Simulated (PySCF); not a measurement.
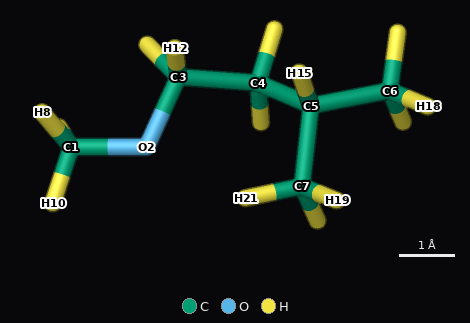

**Figure 1.** The starting structure (stick view, seen at a tilt; atoms are numbered from 1 in the order of the input).

## Geometry relaxation of C6H14O

- system: C6H14O, SMILES COCCC(C)C
- method: PBE0-D3(BJ)/def2-SVP geometry optimisation from a GFN2-xTB Hessian, gas phase (PySCF 2.14.0)

**The input**
```
{"job": {"kind": "geom", "xc": "PBE0", "basis": "def2-SVP", "d3": "d3bj", "grid": 1, "maxiter": 40}, "charge": 0, "multiplicity": 1}
C      2.930192     1.164562    -0.136036
O      1.687840     0.657547    -0.537514
C      1.312540    -0.504038     0.169253
C      0.426401    -1.395400    -0.697347
C     -1.024940    -0.915796    -0.817343
C     -1.900548    -2.037344    -1.374639
C     -1.131597     0.321971    -1.702722
H      2.922505     1.450333     0.924319
H      3.730697     0.429112    -0.291745
H      3.123065     2.044436    -0.746671
H      2.220456    -1.059370     0.458994
H      0.783423    -0.224824     1.095353
H      0.872340    -1.457559    -1.690918
H      0.433315    -2.394231    -0.255421
H     -1.387136    -0.662948     0.186202
H     -1.873280    -2.910586    -0.726141
H     -1.553462    -2.332242    -2.362616
H     -2.933026    -1.706154    -1.459741
H     -2.151777     0.700360    -1.708142
H     -0.849665     0.076522    -2.724298
H     -0.466595     1.102101    -1.346646
```

The first line tells a small driver script what to run in PySCF; the rest is the geometry in Å.

Run on 1 CPU thread, shared host.

Launch command:
```bash
OMP_NUM_THREADS=1 python <driver script> task.json out
```

**Output**
```
step      E/eV     max force
  0     -8481.54196   1.0257
  1     -8481.62591   0.4379
  2     -8481.63097   0.2305
  3     -8481.64113   0.4342
  4     -8481.64288   0.2371
  5     -8481.64977   0.1839
  6     -8481.65166   0.2525
  7     -8481.65466   0.0684
  8     -8481.65560   0.1680
  9     -8481.65733   0.0488
 10     -8481.65788   0.0556
 11     -8481.65825   0.0360
 12     -8481.65825   0.0391
 13     -8481.65838   0.0164
```

**Trajectory as extended XYZ (Å, eV, eV/Å), 5 of the 14 frames kept, from step=0 to step=13**
```
21
Properties=species:S:1:pos:R:3:forces:R:3 step=0 energy=-8481.54196
C     2.9302    1.1646   -0.1360   -0.7430  -0.1720  -0.1120
O     1.6878    0.6575   -0.5375    0.2180  -0.2130   0.1140
C     1.3125   -0.5040    0.1693    0.0060   0.0380  -0.6270
C     0.4264   -1.3954   -0.6973   -0.2710   0.7070   0.6920
C    -1.0249   -0.9158   -0.8173    0.1710  -0.2750  -0.6890
C    -1.9005   -2.0373   -1.3746    0.2770   0.4880   0.4060
C    -1.1316    0.3220   -1.7027   -0.0300  -0.2980   0.5440
H     2.9225    1.4503    0.9243    0.1010   0.1510   0.2870
H     3.7307    0.4291   -0.2917    0.2730  -0.1610  -0.0380
H     3.1231    2.0444   -0.7467    0.1770   0.3290  -0.1400
H     2.2205   -1.0594    0.4590    0.0930  -0.1230   0.0530
H     0.7834   -0.2248    1.0954   -0.0540  -0.0140   0.2390
H     0.8723   -1.4576   -1.6909    0.2230  -0.1400  -0.3500
H     0.4333   -2.3942   -0.2554    0.0310  -0.3560   0.1060
H    -1.3871   -0.6629    0.1862   -0.0660   0.0570   0.2970
H    -1.8733   -2.9106   -0.7261   -0.0310  -0.4160   0.2240
H    -1.5535   -2.3322   -2.3626    0.1240  -0.1640  -0.4510
H    -2.9330   -1.7062   -1.4597   -0.4650   0.0710  -0.0850
H    -2.1518    0.7004   -1.7081   -0.4280   0.1800  -0.0710
H    -0.8497    0.0765   -2.7243    0.1300  -0.0740  -0.4740
H    -0.4666    1.1021   -1.3466    0.2640   0.3840   0.0750
21
Properties=species:S:1:pos:R:3:forces:R:3 step=3 energy=-8481.64113
C     2.8307    1.2424   -0.1189   -0.0090  -0.2100   0.0400
O     1.7350    0.5383   -0.6354    0.3490   0.2260   0.1250
C     1.4160   -0.6176    0.0859    0.0160  -0.0130   0.1500
C     0.4116   -1.4637   -0.6715    0.0520  -0.0940  -0.0540
C    -1.0066   -0.9034   -0.8218   -0.0080  -0.0010   0.0640
C    -1.9417   -1.9876   -1.3524   -0.0050  -0.0450  -0.0670
C    -1.0706    0.3433   -1.6993   -0.0270   0.0220  -0.0470
H     2.6691    1.5890    0.9289   -0.0280  -0.1310  -0.2030
H     3.7617    0.6216   -0.1334   -0.2720   0.1860   0.0240
H     2.9935    2.1314   -0.7477   -0.0250  -0.0790   0.0010
H     2.3381   -1.2177    0.2633   -0.1140   0.0520  -0.0290
H     1.0173   -0.3504    1.0942    0.0480  -0.0340  -0.1330
H     0.8348   -1.6827   -1.6721   -0.0700   0.0260   0.0810
H     0.3503   -2.4351   -0.1462    0.0090   0.0700  -0.0290
H    -1.3573   -0.6237    0.1917    0.0210  -0.0120  -0.0290
H    -1.9601   -2.8744   -0.6960    0.0070   0.0650  -0.0230
H    -1.6168   -2.3253   -2.3541   -0.0290   0.0340   0.0760
H    -2.9762   -1.6169   -1.4491    0.0710  -0.0130   0.0150
H    -2.1067    0.7116   -1.7842    0.0350  -0.0210   0.0160
H    -0.7137    0.1178   -2.7191   -0.0080  -0.0050   0.0240
H    -0.4376    1.1495   -1.3062   -0.0110  -0.0240  -0.0030
21
Properties=species:S:1:pos:R:3:forces:R:3 step=6 energy=-8481.65166
C     2.8022    1.2568   -0.0817    0.0520  -0.1730   0.0550
O     1.7608    0.5266   -0.6548    0.1310   0.0040   0.1230
C     1.4437   -0.6424    0.0490    0.0280  -0.0160   0.0860
C     0.4213   -1.4718   -0.7037    0.0220   0.0110   0.0500
C    -0.9924   -0.8931   -0.8244    0.0100  -0.0410  -0.0450
C    -1.9543   -1.9726   -1.3167    0.0300   0.0430   0.0370
C    -1.0585    0.3350   -1.7275   -0.0230   0.0050  -0.0050
H     2.5688    1.5968    0.9513   -0.0230  -0.0550  -0.1120
H     3.7477    0.6644   -0.0323   -0.2100   0.1370  -0.0300
H     2.9713    2.1424   -0.7086    0.0450   0.0250  -0.0030
H     2.3647   -1.2518    0.2005   -0.1040   0.0700  -0.0140
H     1.0627   -0.3923    1.0686    0.0410  -0.0220  -0.1440
H     0.8212   -1.6905   -1.7107   -0.0190   0.0160   0.0100
H     0.3577   -2.4423   -0.1811    0.0100   0.0080  -0.0110
H    -1.3127   -0.5902    0.1910    0.0040  -0.0060   0.0000
H    -1.9701   -2.8436   -0.6428    0.0010  -0.0070   0.0060
H    -1.6566   -2.3301   -2.3165   -0.0050  -0.0020  -0.0090
H    -2.9827   -1.5874   -1.3944   -0.0020   0.0030  -0.0040
H    -2.0893    0.7207   -1.7885    0.0250  -0.0050   0.0000
H    -0.7366    0.0769   -2.7512   -0.0110   0.0090   0.0200
H    -0.3982    1.1348   -1.3691   -0.0030  -0.0030  -0.0090
21
Properties=species:S:1:pos:R:3:forces:R:3 step=10 energy=-8481.65788
C     2.7743    1.2637   -0.0554    0.0480  -0.0130   0.0060
O     1.7936    0.5020   -0.6818    0.0090  -0.0090   0.0070
C     1.4630   -0.6627    0.0198   -0.0180   0.0080  -0.0230
C     0.4357   -1.4821   -0.7327   -0.0070  -0.0090  -0.0200
C    -0.9737   -0.8906   -0.8311    0.0050   0.0030  -0.0060
C    -1.9624   -1.9593   -1.2846   -0.0130  -0.0010   0.0100
C    -1.0453    0.3291   -1.7450   -0.0070  -0.0040   0.0020
H     2.4640    1.6019    0.9544   -0.0150  -0.0050  -0.0170
H     3.7262    0.7026    0.0584   -0.0450   0.0300  -0.0130
H     2.9631    2.1504   -0.6772    0.0140  -0.0020   0.0110
H     2.3741   -1.2753    0.1804    0.0320  -0.0210   0.0050
H     1.0761   -0.4065    1.0291   -0.0120   0.0100   0.0330
H     0.8227   -1.6898   -1.7469   -0.0020   0.0040   0.0140
H     0.3737   -2.4584   -0.2211    0.0020   0.0110  -0.0060
H    -1.2657   -0.5721    0.1878   -0.0030   0.0030   0.0110
H    -1.9775   -2.8195   -0.5969   -0.0020  -0.0050   0.0020
H    -1.6956   -2.3374   -2.2854    0.0040  -0.0050  -0.0160
H    -2.9859   -1.5574   -1.3459    0.0050  -0.0030   0.0020
H    -2.0662    0.7423   -1.7683    0.0010   0.0000   0.0000
H    -0.7743    0.0515   -2.7775    0.0020   0.0020  -0.0030
H    -0.3492    1.1138   -1.4238    0.0030   0.0070   0.0010
21
Properties=species:S:1:pos:R:3:forces:R:3 step=13 energy=-8481.65838
C     2.7740    1.2626   -0.0553    0.0050   0.0130   0.0000
O     1.8110    0.4909   -0.6963   -0.0110  -0.0100   0.0030
C     1.4661   -0.6642    0.0144   -0.0030  -0.0080  -0.0060
C     0.4371   -1.4824   -0.7376    0.0070   0.0010  -0.0040
C    -0.9726   -0.8914   -0.8309    0.0070   0.0060  -0.0040
C    -1.9625   -1.9595   -1.2824   -0.0070  -0.0030   0.0020
C    -1.0468    0.3303   -1.7414    0.0040   0.0050  -0.0010
H     2.4341    1.6130    0.9405    0.0000   0.0000  -0.0070
H     3.7216    0.7052    0.0903    0.0020   0.0030   0.0020
H     2.9791    2.1414   -0.6827    0.0070   0.0020   0.0030
H     2.3723   -1.2827    0.1870    0.0030  -0.0020   0.0030
H     1.0746   -0.3948    1.0197   -0.0030   0.0010   0.0030
H     0.8232   -1.6865   -1.7525   -0.0010  -0.0020   0.0010
H     0.3766   -2.4599   -0.2290    0.0000   0.0010   0.0000
H    -1.2609   -0.5752    0.1898   -0.0050   0.0040   0.0120
H    -1.9725   -2.8217   -0.5974   -0.0040  -0.0090   0.0050
H    -1.7018   -2.3341   -2.2861    0.0070  -0.0050  -0.0140
H    -2.9865   -1.5587   -1.3362   -0.0080   0.0020   0.0020
H    -2.0670    0.7451   -1.7603   -0.0020   0.0000   0.0020
H    -0.7797    0.0552   -2.7756    0.0010  -0.0010  -0.0040
H    -0.3484    1.1139   -1.4218    0.0000   0.0020   0.0020
```

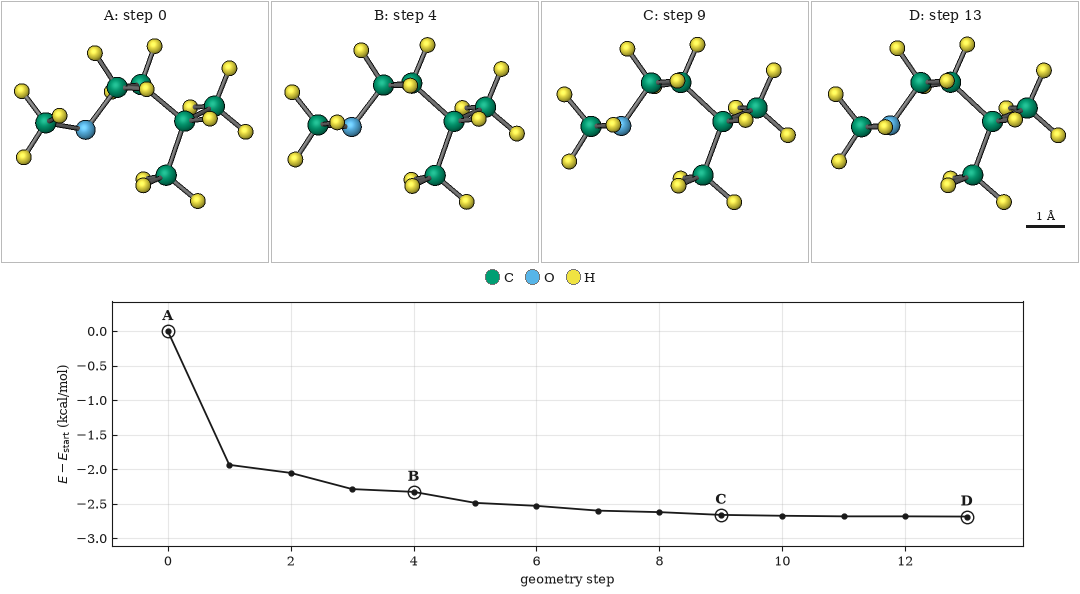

**Figure 2.** Frames of the relaxation (ball-and-stick view, seen at a tilt) above the curves, on which the letters mark them (steps are counted from 0).

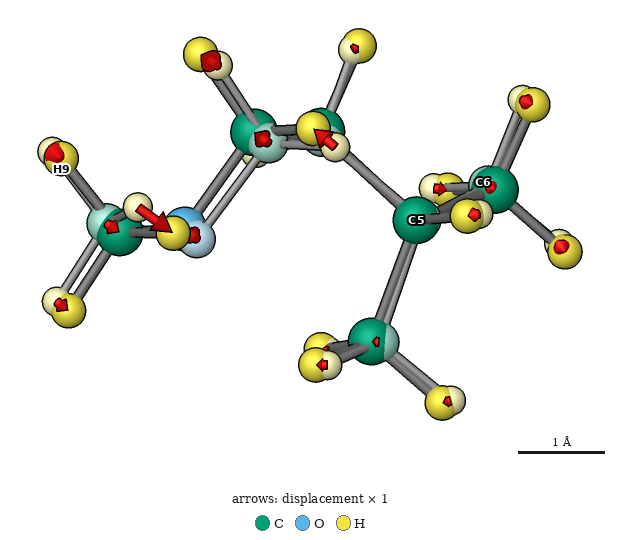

**Figure 3.** Start (faint) and end (solid) with the displacements as red arrows, at true length (ball-and-stick view, seen at a tilt). The two geometries are laid on each other by the best rigid fit. Over 13 geometry steps the energy falls by 2.68 kcal/mol. Largest force component: 0.74 eV/Å at the start, 0.014 eV/Å at the end. The atom that moves furthest after the best rigid fit is H8 (0.51 Å). Largest moves by element: H 0.51 Å, C 0.27 Å, O 0.26 Å. Distances before and after: C3–C4 1.527 → 1.515 Å, O2–C3 1.410 → 1.399 Å, C1–H8 1.098 → 1.109 Å, C1–H10 1.088 → 1.099 Å. Among the angles that change: C3–C4–C5 114.3° → 116.6°. (Atoms are counted from 1 in the order of the input.)

**Key numbers**

- outcome: converged
- total energy: −311.695199 hartree
- wall time: 2 min
- peak memory: 0.7 GiB

Hardware used: one thread of AMD EPYC 9R45. The machine was shared with other jobs.
